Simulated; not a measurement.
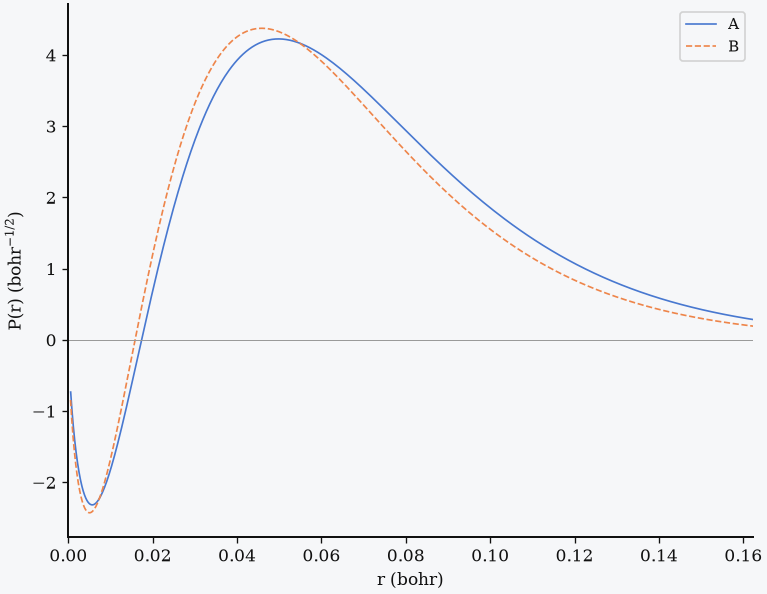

Two nuclei with the same 16 electrons, [Ne] 3s2 3p4 (3p1/2: 2, 3p3/2: 2), were computed: Am⁷⁹⁺; Th⁷⁴⁺. All numbers are computed, not measured: Dirac Kohn-Sham, BLYP, spin-unpolarised, spherical densities, finite nucleus (the in-house radial solver).

The plot shows P(r) = r R(r) of the 2s orbital in both runs (large components where relativistic).

### Which curve belongs to which run?

A is Th⁷⁴⁺ (⟨r⟩ = 0.0579 bohr, eigenvalue −26.72 keV); B is Am⁷⁹⁺ (⟨r⟩ = 0.0533 bohr, eigenvalue −30.80 keV). The larger nuclear charge pulls the orbital in.

Timing: two timed runs behind this needed 0.06 s of wall time each, on one thread (processor not recorded).
